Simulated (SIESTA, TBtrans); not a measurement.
# Green-function transport: 3 layers of MgO(001) between ordered FeCo, Co at both faces (100) leads (relaxed at zero bias, lead layers held), part 3 of 4

Aim: how much does the transmission of 3 layers of MgO(001) between ordered FeCo, Co at both faces (100) leads (relaxed at zero bias, lead layers held) hang on the level of theory, and what does each level cost? The current runs along the third cell vector; the first and last atoms are layers of the leads.

SIESTA 5.4.2 and TBtrans 5.4.2; PBE, numerical atomic orbitals (DZP), PseudoDojo norm-conserving files converted to PSML; other levels are named step by step (the session's first sound run).

So far. Step 2 (Relaxing the channel): The path lists 7 of the run's 8 geometries; the energy of the last one is missing from the table. From the first geometry to the last the energy changes by -0.364 eV. Step 3 (The electrode): SIESTA lists orbital radii in bohr. The longest on the lead's atoms, 6.58 bohr, is 3.48 Å, so two such orbitals overlap up to 6.96 Å; the nearest atoms of layers two apart are 10.20 Å apart. The projectors of the pseudopotentials let the Hamiltonian reach a little farther than the overlap.

### Step 4. Self-consistent junction, 0 V, case PBE, DZP, periodic

This step: PBE, numerical atomic orbitals (DZP), PseudoDojo norm-conserving files converted to PSML; periodic run of the junction (SIESTA 5.4.2).

System of this step: 3 layers of MgO(001) between ordered FeCo, Co at both faces (100) leads as built, then relaxed. The cell holds 23 atoms: 8 Fe, 9 Co, 3 O and 3 Mg. Cell: a = 2.857 Å, b = 2.857 Å, c = 31.216 Å, α = 90.0°, β = 90.0°, γ = 90.0°. Regions: left electrode layer, 6 atoms (3 Fe and 3 Co); scattering region, 11 atoms (2 Fe, 3 Co, 3 O and 3 Mg); right electrode layer, 6 atoms (3 Fe and 3 Co). The structure's axis is c.

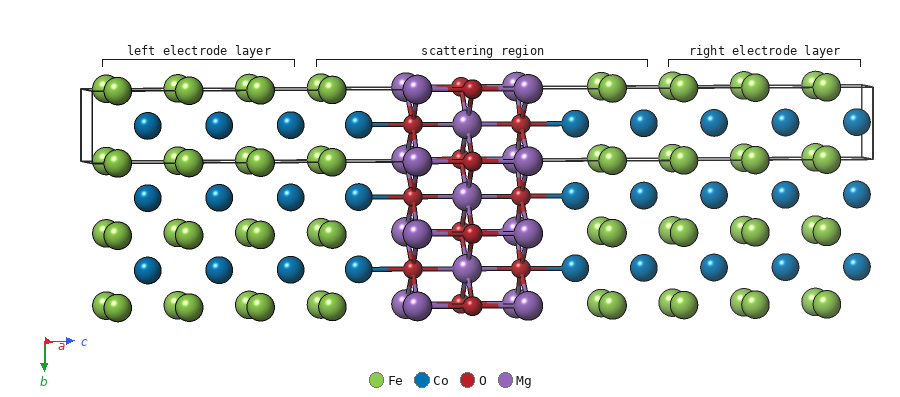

The cell of this step (iron green, cobalt blue, oxygen red, magnesium purple). 1×3×1 cells are drawn. Some periodic images of atoms are drawn too.

The junction runs as a periodic cell, and its Hamiltonian is saved for the transmission.

Contents of DEV.fdf:

```
SystemLabel DEV
NumberOfAtoms 23
NumberOfSpecies 4
%block ChemicalSpeciesLabel
  1 26 Fe
  2 27 Co
  3 8 O
  4 12 Mg
%endblock ChemicalSpeciesLabel
LatticeConstant 1.0 Ang
%block LatticeVectors
  2.857000 0.000000 0.000000
  0.000000 2.857000 0.000000
  0.000000 0.000000 31.216000
%endblock LatticeVectors
AtomicCoordinatesFormat Ang
%block AtomicCoordinatesAndAtomicSpecies
  0.000000 0.000000 0.714250 1
  1.428500 1.428500 2.142750 2
  0.000000 0.000000 3.571250 1
  1.428500 1.428500 4.999750 2
  0.000000 0.000000 6.428250 1
  1.428500 1.428500 7.856750 2
  0.000000 -0.000000 9.297407 1
  1.428500 1.428500 10.580818 2
  1.428500 1.428500 12.744744 3
  -0.000000 -0.000000 12.699202 4
  -0.000000 -0.000000 14.901803 3
  1.428500 1.428500 14.912992 4
  1.428500 1.428500 17.063910 3
  -0.000000 0.000000 17.129902 4
  1.428500 1.428500 19.237292 2
  -0.000000 -0.000000 20.504308 1
  1.428500 1.428500 21.980265 2
  0.000000 0.000000 23.359250 1
  1.428500 1.428500 24.787750 2
  0.000000 0.000000 26.216250 1
  1.428500 1.428500 27.644750 2
  0.000000 0.000000 29.073250 1
  1.428500 1.428500 30.501750 2
%endblock AtomicCoordinatesAndAtomicSpecies
%block DM.InitSpin
  1 2.60
  2 1.80
  3 2.60
  4 1.80
  5 2.60
  6 1.80
  7 2.60
  8 1.80
  15 1.80
  16 2.60
  17 1.80
  18 2.60
  19 1.80
  20 2.60
  21 1.80
  22 2.60
  23 1.80
%endblock DM.InitSpin
XC.Functional GGA
XC.Authors PBE
PAO.BasisSize DZP
PAO.EnergyShift 0.01 Ry
PAO.SplitNorm 0.15
Mesh.Cutoff 300 Ry
ElectronicTemperature 300 K
Spin polarized
MaxSCFIterations 200
SCF.MustConverge true
SCF.DM.Tolerance 0.0001
SCF.H.Tolerance 0.001 eV
SCF.Mixer.Method Pulay
SCF.Mixer.Weight 0.05
SCF.Mixer.History 10
WriteMullikenPop 1
%block kgrid.MonkhorstPack
  10 0 0 0.0
  0 10 0 0.0
  0 0 2 0.0
%endblock kgrid.MonkhorstPack
%block TS.Elecs
  Left
  Right
%endblock TS.Elecs
%block TS.Elec.Left
  HS ELEC.TSHS
  DM-init bulk
  chemical-potential Left
  semi-inf-direction -A3
  electrode-position 1
  bulk true
  Eta 0.0001 eV
  Out-of-core true
  tbt.Out-of-core false
%endblock TS.Elec.Left
%block TS.Elec.Right
  HS ELEC.TSHS
  DM-init bulk
  chemical-potential Right
  semi-inf-direction +A3
  electrode-position end -1
  bulk true
  Eta 0.0001 eV
  Out-of-core true
  tbt.Out-of-core false
%endblock TS.Elec.Right
%block TS.ChemPots
  Left
  Right
%endblock TS.ChemPots
%block TS.ChemPot.Left
  mu V/2
  contour.eq
    begin
      C-Left
      T-Left
    end
%endblock TS.ChemPot.Left
%block TS.Contour.C-Left
  part circle
  from -120.0 eV + V/2 to -10 kT + V/2
  points 40
  method g-legendre
%endblock TS.Contour.C-Left
%block TS.Contour.T-Left
  part tail
  from prev to inf
  points 10
  method g-fermi
%endblock TS.Contour.T-Left
%block TS.ChemPot.Right
  mu -V/2
  contour.eq
    begin
      C-Right
      T-Right
    end
%endblock TS.ChemPot.Right
%block TS.Contour.C-Right
  part circle
  from -120.0 eV - V/2 to -10 kT - V/2
  points 40
  method g-legendre
%endblock TS.Contour.C-Right
%block TS.Contour.T-Right
  part tail
  from prev to inf
  points 10
  method g-fermi
%endblock TS.Contour.T-Right
TS.Elecs.Neglect.Principal true
TS.Contours.Eq.Pole 2.5 eV
%block TS.Contours.nEq
  neq
%endblock TS.Contours.nEq
%block TS.Contour.nEq.neq
  part line
  from -|V|/2 - 5 kT to |V|/2 + 5 kT
  delta 0.02 eV
  method mid-rule
%endblock TS.Contour.nEq.neq
Diag.ParallelOverK true
SaveElectrostaticPotential true
DM.UseSaveDM true
SolutionMethod diagon
TS.HS.Save true
```

Started as:

```
$ OMP_NUM_THREADS=1 mpirun -n 4 siesta DEV.fdf > periodic.scf0.out
```

Output:

```text
[set-up: chosen lines alone; mixer, timer, moment and ruler lines and repeats of a warning are left out throughout]
                           *  WELCOME TO SIESTA  *
reinit: Reading from file DEV.fdf
reinit: System Label: DEV
Semicore shell(s) with  8 electrons included in the valence for Fe
Semicore shell(s) with  8 electrons included in the valence for Co
Semicore shell(s) with  8 electrons included in the valence for Mg
# WARNING: This information might be incomplete!
siesta: System type = bulk
initatomlists: Number of atoms, orbitals, and projectors:     23   389   369
redata: Spin configuration                          = collinear
redata: Mesh Cutoff                                 =   300.0000 Ry
redata: Max. number of SCF Iter                     =      200
Total number of electrons:   329.000000
siesta: k-grid: Number of k-points = 116
Attempting to read DM from file... Failed...
InitMesh: MESH = 30 x 30 x 360 = 324000
InitMesh: Mesh cutoff (required, used) =   300.000   304.736 Ry
[...]
iscf     Eharris(eV)        E_KS(eV)     FreeEng(eV)     dDmax    Ef(eV) dHmax(eV)
   scf:    1   -70565.646769   -70837.276301   -70837.295192  0.648785 -1.755114 67.586658
   scf:    2   -39259.841063   -60755.979847   -60756.034573  0.951993 -2.684662863.018365
   scf:    3   -68654.468803   -70800.309268   -70800.330551  0.886387 -2.291473109.375272
   scf:    4   -70853.283734   -70847.902706   -70847.918685  0.112469 -2.480781 78.265327
   scf:    5   -70872.656761   -70869.719169   -70869.731886  0.043545 -2.597072 62.390415
   scf:    6   -70935.344766   -70906.310529   -70906.320005  0.107545 -3.290584 51.785173
   scf:    7   -70960.501915   -70939.727548   -70939.742582  0.082260 -3.843407 24.027166
   scf:    8   -70940.561364   -70946.428445   -70946.447649  0.056005 -3.969458 14.516046
   scf:    9   -70939.608442   -70943.731141   -70943.752445  0.019655 -3.991426 20.191827
   scf:   10   -70915.272617   -70932.730765   -70932.756995  0.057234 -4.010520 37.009287
   scf:   11   -70944.133288   -70938.844033   -70938.869515  0.015361 -4.050091 29.242365
   scf:   12   -70950.555030   -70945.442367   -70945.465627  0.013239 -4.054608 18.334050
   scf:   13   -70950.712227   -70949.906056   -70949.922947  0.019981 -4.021841  2.880754
   scf:   14   -70949.998782   -70949.982495   -70949.999081  0.004038 -4.016719  0.979636
   scf:   15   -70950.012394   -70949.998174   -70950.014433  0.002943 -4.009930  0.597357
   scf:   16   -70950.134158   -70950.068003   -70950.083126  0.019778 -3.965751  1.136260
   scf:   17   -70950.114351   -70950.093023   -70950.108109  0.006927 -3.954037  0.528731
   scf:   18   -70950.104932   -70950.101923   -70950.117028  0.002958 -3.953984  0.315653
   scf:   19   -70950.112959   -70950.108170   -70950.123462  0.002851 -3.953296  0.169683
   scf:   20   -70950.121917   -70950.115105   -70950.130639  0.005105 -3.950558  0.068041
   scf:   21   -70950.118768   -70950.117069   -70950.132800  0.002886 -3.947670  0.170265
   scf:   22   -70950.118456   -70950.117814   -70950.133596  0.000912 -3.947248  0.091821
   scf:   23   -70950.119395   -70950.118592   -70950.134486  0.001235 -3.946197  0.060982
   scf:   24   -70950.119696   -70950.119089   -70950.135148  0.002225 -3.942682  0.035875
   scf:   25   -70950.119128   -70950.119113   -70950.135179  0.000154 -3.942450  0.012556
   scf:   26   -70950.119113   -70950.119113   -70950.135177  0.000116 -3.942413  0.012193
   scf:   27   -70950.119152   -70950.119132   -70950.135225  0.000426 -3.941759  0.006667
   scf:   28   -70950.119133   -70950.119133   -70950.135241  0.000263 -3.941332  0.008436
   scf:   29   -70950.119128   -70950.119131   -70950.135248  0.000166 -3.941135  0.004341
   scf:   30   -70950.119126   -70950.119129   -70950.135249  0.000076 -3.940997  0.003269
   scf:   31   -70950.119122   -70950.119125   -70950.135250  0.000122 -3.940838  0.003297
   scf:   32   -70950.119124   -70950.119125   -70950.135251  0.000035 -3.940808  0.001686
   scf:   33   -70950.119114   -70950.119119   -70950.135252  0.000077 -3.940768  0.000918
SCF Convergence by DM+H criterion
max |DM_out - DM_in|         :     0.0000767165
max |H_out - H_in|      (eV) :     0.0009177547
SCF cycle converged after 33 iterations
[...]
siesta: E_KS(eV) =           -70950.1191
[...]
Max    0.417092    constrained
[...]
siesta: Final energy (eV):
siesta:  Band Struct. =  -11978.327845
siesta:       Kinetic =   32883.723692
siesta:       Hartree =   36034.959118
siesta:         Edftu =       0.000000
siesta:       Eso     =       0.000000
siesta:    Ext. field =       0.000000
siesta:         Exch. =  -11159.055531
siesta:         Corr. =    -581.712804
siesta:     Bulk bias =       0.000000
siesta:   Exch.-corr. =  -11740.768335
siesta:  Ion-electron = -106654.996604
siesta:       Ion-ion =  -21473.036991
siesta:       Ekinion =       0.000000
siesta: D3 dispersion =       0.000000
siesta:         Total =  -70950.119119
siesta:         Fermi =      -3.940768
siesta: Atomic forces (eV/Ang):
siesta:      1   -0.000000    0.000000    0.001275
siesta:      2    0.000000    0.000000   -0.048525
siesta:      3    0.000000    0.000000    0.001449
siesta:      4   -0.000000   -0.000000   -0.050349
siesta:      5   -0.000000   -0.000000    0.196291
siesta:      6    0.000000    0.000000   -0.417092
siesta:      7   -0.000000    0.000000    0.162772
siesta:      8   -0.000000    0.000000   -0.174354
siesta:      9   -0.000000   -0.000000    0.000627
siesta:     10    0.000000    0.000000   -0.167886
siesta:     11   -0.000000   -0.000000    0.045078
siesta:     12   -0.000000    0.000000   -0.029366
siesta:     13    0.000000   -0.000000    0.011943
siesta:     14    0.000000    0.000000    0.129336
siesta:     15    0.000000    0.000000    0.152231
siesta:     16    0.000000    0.000000   -0.050797
siesta:     17    0.000000    0.000000    0.063142
siesta:     18   -0.000000   -0.000000   -0.021598
siesta:     19   -0.000000   -0.000000    0.113129
siesta:     20   -0.000000   -0.000000   -0.057007
siesta:     21    0.000000    0.000000    0.025047
siesta:     22   -0.000000    0.000000   -0.058500
siesta:     23   -0.000000    0.000000   -0.007308
siesta: ----------------------------------------
siesta:    Tot   -0.000000    0.000000   -0.180464
[...]
WARNING: BASIS_ENTHALPY and BASIS_HARRIS_ENTHALPY files are deprecated. They will be removed in future releases.
[...]
Mulliken Atomic Populations:
Atom #   charge [q] valence [e]      Sz [e]  Species
     1     0.007146   15.992854    2.919689  Fe
     2    -0.007409   17.007409    1.733165  Co
     3     0.006115   15.993885    2.911188  Fe
     4    -0.005952   17.005952    1.720142  Co
     5     0.004193   15.995807    2.908442  Fe
     6     0.025530   16.974470    1.664445  Co
     7    -0.103836   16.103836    2.805107  Fe
     8     0.114720   16.885280    1.658870  Co
     9    -0.917560    6.917560    0.023305  O
    10     0.890096    9.109904   -0.055445  Mg
    11    -1.005771    7.005771    0.001977  O
    12     0.998538    9.001462    0.008277  Mg
    13    -0.919560    6.919560    0.024596  O
    14     0.885637    9.114363   -0.055451  Mg
    15     0.107091   16.892909    1.671125  Co
    16    -0.094059   16.094059    2.818869  Fe
    17     0.026190   16.973810    1.667500  Co
    18    -0.010119   16.010119    2.891502  Fe
    19    -0.000991   17.000991    1.714978  Co
    20     0.007239   15.992761    2.913099  Fe
    21    -0.006821   17.006821    1.733031  Co
    22     0.007229   15.992771    2.918819  Fe
    23    -0.007644   17.007644    1.729604  Co
-------------------------------------------
 Total    -0.000000               38.326832
[...]
Job completed
Job completed
```

It took 6.6 min on 4 MPI ranks of Arm Neoverse V2, shared host; peak memory 1.2 GiB.

This step gave:

- free energy: -70950.1353 eV
- Fermi energy: -3.941 eV
- orbitals: 389

Mulliken moment by atom:

```tsv
atom	Mulliken moment (μB)
Fe1	2.92
Co2	1.73
Fe3	2.91
Co4	1.72
Fe5	2.91
Co6	1.66
Fe7	2.81
Co8	1.66
O9	0.02
Mg10	-0.06
O11	0.00
Mg12	0.01
O13	0.03
Mg14	-0.06
Co15	1.67
Fe16	2.82
Co17	1.67
Fe18	2.89
Co19	1.72
Fe20	2.91
Co21	1.73
Fe22	2.92
Co23	1.73
```

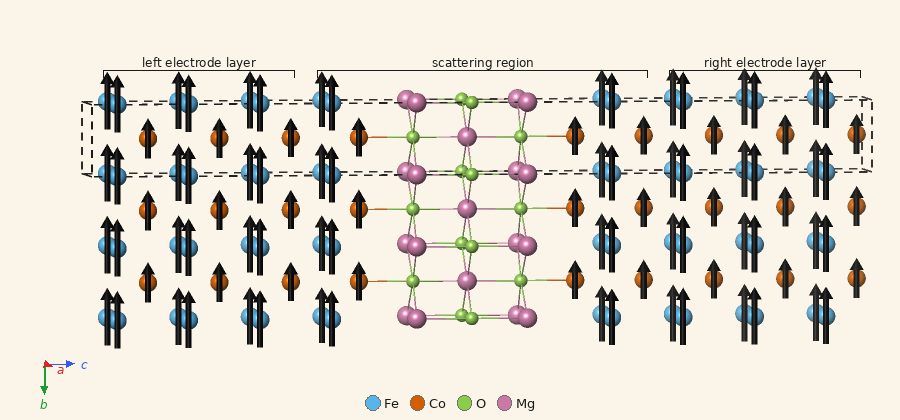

Mulliken moment as arrows, the longest 2.92 μB. Up and down stand for the sign. Arrows give size and sign along the axis of quantisation, drawn up and down the page. 1×3×1 cells are drawn. Some periodic images of atoms are drawn too.

This run is periodic; the leads' self-energies come in only at the next step.

### Step 5. T(E) at 0 V, case PBE, DZP, periodic

This step: PBE, numerical atomic orbitals (DZP), PseudoDojo norm-conserving files converted to PSML; Hamiltonian of the periodic cell between leads' self-energies (TBtrans 5.4.2).

With the Hamiltonian fixed, the transmission follows on an energy grid along the real axis; no further self-consistency is needed.

Contents of TBT.fdf:

```
TS.Voltage 0 eV
TBT.HS DEV.TSHS
%block TBT.k
  18 0 0 0.0
  0 18 0 0.0
  0 0 1 0.0
%endblock TBT.k
%block TBT.Contour.line
  from -1.02 eV to 1.02 eV
  delta 0.04 eV
  method mid-rule
%endblock TBT.Contour.line
TBT.T.Bulk true
TBT.DOS.Gf true
TBT.T.Eig 0
TBT.Elecs.Eta 0.0001 eV
%include DEV.fdf
```

Started as:

```
$ OMP_NUM_THREADS=1 mpirun -n 4 tbtrans TBT.fdf > periodic.tbt0.out
```

Output:

```text
[set-up: chosen lines alone; mixer, timer, moment and ruler lines and repeats of a warning are left out throughout]
                           *  WELCOME TO TBtrans  *
reinit: Reading from file TBT.fdf
reinit: System Label: DEV
tbt: Number of transport k-points = 164
tbt: Electronic temperature (reference)             =  300.0000 K
tbt: No applied bias
tbt:           >> Electrodes <<
tbt: >> Left
tbt:   Chemical shift                               =    0.000000 eV
tbt:   Electronic temperature                       =  300.000000 K
tbt:   Electrode self-energy imaginary Eta          =  0.1000E-03 eV
tbt: >> Right
tbt:   Chemical shift                               =    0.000000 eV
tbt:   Electronic temperature                       =  300.000000 K
tbt:   Electrode self-energy imaginary Eta          =  0.1000E-03 eV
ts:              >> TBtrans contour <<
 Left principal cell is perfect!
 Right principal cell is perfect!
Region (11): [A]-device
  [ 7 -- 17 ]
  [ 1 -- 6 ]
  [ 18 -- 23 ]
  [ 14 -- 17 ]
Region (3): [TRI] device region
tbt: [memory] sum of electrode and sparse: 9.698 MB
tbt: Estimated file size of DEV.TBT_UP.nc: 12.518 MB
[...]
Currents (ensure entire Fermi function window):
Left -> Right, V [V] / I [A]:  0.00000     V /  0.00000     A
Left -> Right, V [V] / P [W]:  0.00000     V /  0.00000     W
[...]
tbt: Estimated file size of DEV.TBT_DN.nc: 12.518 MB
[...]
Currents (ensure entire Fermi function window):
Left -> Right, V [V] / I [A]:  0.00000     V /  0.00000     A
Left -> Right, V [V] / P [W]:  0.00000     V /  0.00000     W
```

Elapsed: 8.3 min, on 4 MPI ranks; peak memory 0.29 GiB.

This step gave:

* transmission of spin up: 0.01001
* transmission of spin down: 3.65e-6
* open channels, spin up: 1.157
* open channels, spin down: 0.7736
* conductance: 0.005006 G₀
* conductance per area: 4.75e12 S/m²
* thermopower: -5.673 μV/K

Each spin. The transmission by energy, zero at the Fermi level:

```tsv
energy (eV)	up	down
-1.000	0.00632	0.00215
-0.880	0.00484	4.4e-4
-0.840	0.00330	7.4e-4
-0.760	0.00634	0.00263
-0.680	0.00464	8.8e-4
-0.520	0.00576	8.4e-4
-0.400	0.00683	2.1e-4
-0.240	0.00813	2.7e-6
-0.080	0.00940	1.9e-6
0.000	0.0100	3.6e-6
0.080	0.0106	8.1e-6
0.240	0.0117	1.7e-5
0.400	0.0126	3.1e-5
0.520	0.0131	1.1e-4
0.680	0.0136	1.1e-4
0.840	0.0139	3.1e-4
1.000	0.0140	6.0e-4
```

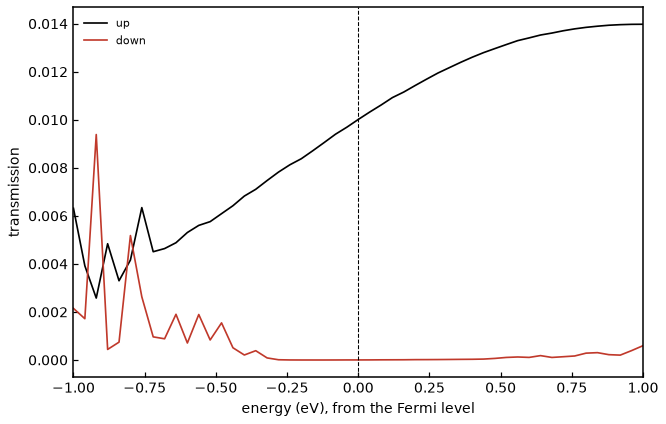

Transmission, plotted against energy.

At the mean Fermi level; k in fractions of b1, b2. Transmission by k, spin up, the first 40 of 164 rows:

```tsv
k1	k2	weight	t
-0.4444	0	0.006173	7.00e-4
-0.3889	0	0.006173	7.47e-4
-0.3333	0	0.006173	5.91e-4
-0.2778	0	0.006173	1.33e-5
-0.2222	0	0.006173	0.003882
-0.1667	0	0.006173	0.02605
-0.1111	0	0.006173	0.09365
-0.05556	0	0.006173	0.2122
0	0	0.003086	0.2819
0.5	0	0.003086	1.89e-10
-0.4444	0.05556	0.006173	4.74e-4
-0.3889	0.05556	0.006173	2.44e-4
-0.3333	0.05556	0.006173	3.28e-4
-0.2778	0.05556	0.006173	1.61e-5
-0.2222	0.05556	0.006173	0.002861
-0.1667	0.05556	0.006173	0.01908
-0.1111	0.05556	0.006173	0.06909
-0.05556	0.05556	0.006173	0.1585
0	0.05556	0.006173	0.2122
0.05556	0.05556	0.006173	0.1585
0.1111	0.05556	0.006173	0.06909
0.1667	0.05556	0.006173	0.01908
0.2222	0.05556	0.006173	0.002861
0.2778	0.05556	0.006173	1.61e-5
0.3333	0.05556	0.006173	3.28e-4
0.3889	0.05556	0.006173	2.44e-4
0.4444	0.05556	0.006173	4.74e-4
0.5	0.05556	0.006173	0.003064
-0.4444	0.1111	0.006173	1.37e-4
-0.3889	0.1111	0.006173	1.39e-4
-0.3333	0.1111	0.006173	1.52e-4
-0.2778	0.1111	0.006173	7.72e-5
-0.2222	0.1111	0.006173	0.001105
-0.1667	0.1111	0.006173	0.008003
-0.1111	0.1111	0.006173	0.02948
-0.05556	0.1111	0.006173	0.06909
0	0.1111	0.006173	0.09365
0.05556	0.1111	0.006173	0.06909
0.1111	0.1111	0.006173	0.02948
0.1667	0.1111	0.006173	0.008003
```

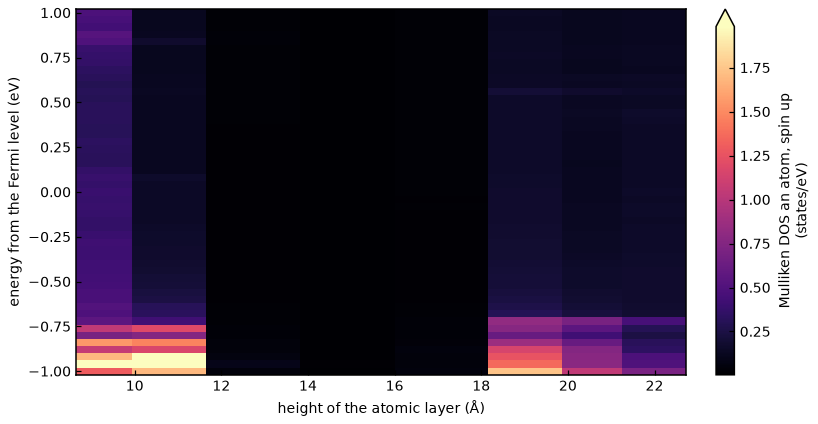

Mulliken DOS an atom, spin up over height of the atomic layer and energy from the Fermi level.

At the mean Fermi level; k in fractions of b1, b2. Transmission by k, spin down, the first 40 of 164 rows:

```tsv
k1	k2	weight	t
-0.4444	0	0.006173	1.06e-6
-0.3889	0	0.006173	1.45e-5
-0.3333	0	0.006173	2.80e-5
-0.2778	0	0.006173	1.91e-11
-0.2222	0	0.006173	5.49e-11
-0.1667	0	0.006173	6.55e-7
-0.1111	0	0.006173	1.24e-4
-0.05556	0	0.006173	2.24e-5
0	0	0.003086	2.34e-8
0.5	0	0.003086	5.45e-7
-0.4444	0.05556	0.006173	3.88e-6
-0.3889	0.05556	0.006173	1.14e-5
-0.3333	0.05556	0.006173	7.45e-6
-0.2778	0.05556	0.006173	4.75e-12
-0.2222	0.05556	0.006173	7.83e-12
-0.1667	0.05556	0.006173	1.97e-7
-0.1111	0.05556	0.006173	1.04e-5
-0.05556	0.05556	0.006173	9.88e-7
0	0.05556	0.006173	2.24e-5
0.05556	0.05556	0.006173	9.88e-7
0.1111	0.05556	0.006173	1.04e-5
0.1667	0.05556	0.006173	1.97e-7
0.2222	0.05556	0.006173	7.83e-12
0.2778	0.05556	0.006173	4.75e-12
0.3333	0.05556	0.006173	7.45e-6
0.3889	0.05556	0.006173	1.14e-5
0.4444	0.05556	0.006173	3.88e-6
0.5	0.05556	0.006173	3.45e-7
-0.4444	0.1111	0.006173	5.32e-6
-0.3889	0.1111	0.006173	8.08e-6
-0.3333	0.1111	0.006173	7.72e-7
-0.2778	0.1111	0.006173	2.01e-12
-0.2222	0.1111	0.006173	2.38e-12
-0.1667	0.1111	0.006173	6.71e-8
-0.1111	0.1111	0.006173	9.05e-7
-0.05556	0.1111	0.006173	1.04e-5
0	0.1111	0.006173	1.24e-4
0.05556	0.1111	0.006173	1.04e-5
0.1111	0.1111	0.006173	9.05e-7
0.1667	0.1111	0.006173	6.71e-8
```

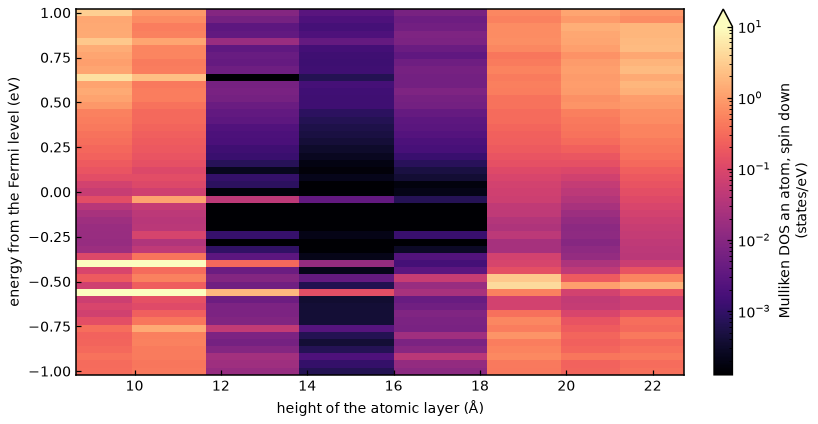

Mulliken DOS an atom, spin down over height of the atomic layer and energy from the Fermi level.

Each spin. Open channels of the lead against energy, zero at the Fermi level:

```tsv
energy (eV)	up	down
-1.000	1.20	0.986
-0.920	0.987	0.863
-0.800	0.928	0.875
-0.720	0.941	0.567
-0.600	0.978	0.210
-0.520	0.978	0.173
-0.400	1.03	0.222
-0.320	1.09	0.194
-0.200	1.07	0.336
-0.120	1.14	0.447
0.000	1.16	0.774
0.120	1.17	1.34
0.200	1.14	1.83
0.320	1.17	2.26
0.400	1.24	2.44
0.480	1.24	2.44
0.600	1.23	2.44
0.720	1.23	2.22
0.800	1.23	2.32
0.880	1.21	2.00
1.000	1.23	1.66
```

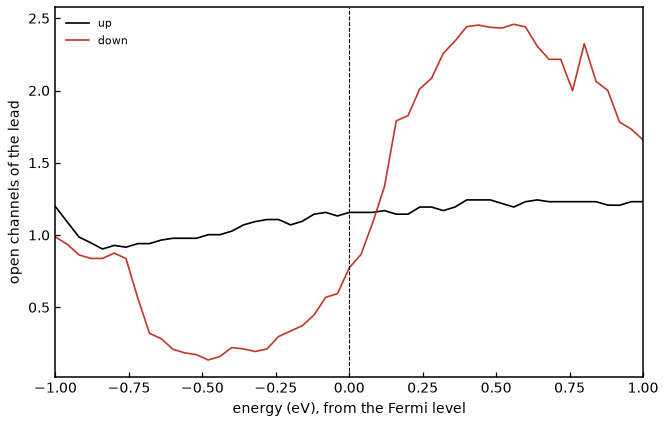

Open channels of the lead against energy.

The conductance is 0.00501 G0. The thermopower is negative, since T(E) rises through the Fermi level. By hand: With G0 = 2e²/h = 77.48 µS, G = 0.00501 × 77.48 µS = 0.388 µS, a resistance of 2.58 MΩ a cell. Mott's formula S = −(π²k²T/3e) d ln T/dE has the factor 7.33 µV/K × eV at 300 K; T(−0.05 eV) = 0.009623 and T(+0.05 eV) = 0.01040 give a slope of 0.777 per eV and S ≈ -5.70 µV/K, against -5.67 from the full integral. Per area that is a resistance of 0.210 Ω µm². The largest transmission for spin up lies at normal incidence, 0.28. The largest transmission for spin down lies at k = (-0.11, 0.00), 1.2e-4.

[end of part 3 of 4]

[Logs are printed without paths, hosts, clocks, repeated set-up lines and the standing remarks that a program may print on its own settings, such as how far it seeks lower states.]

[Hosts, paths, dates, database ids (printed as entryN), source tags and the programs' standing remarks are cut or masked in the printed files.]

[The hand estimate by Mott's formula is printed only where it lies within 25 % of the full integral.]
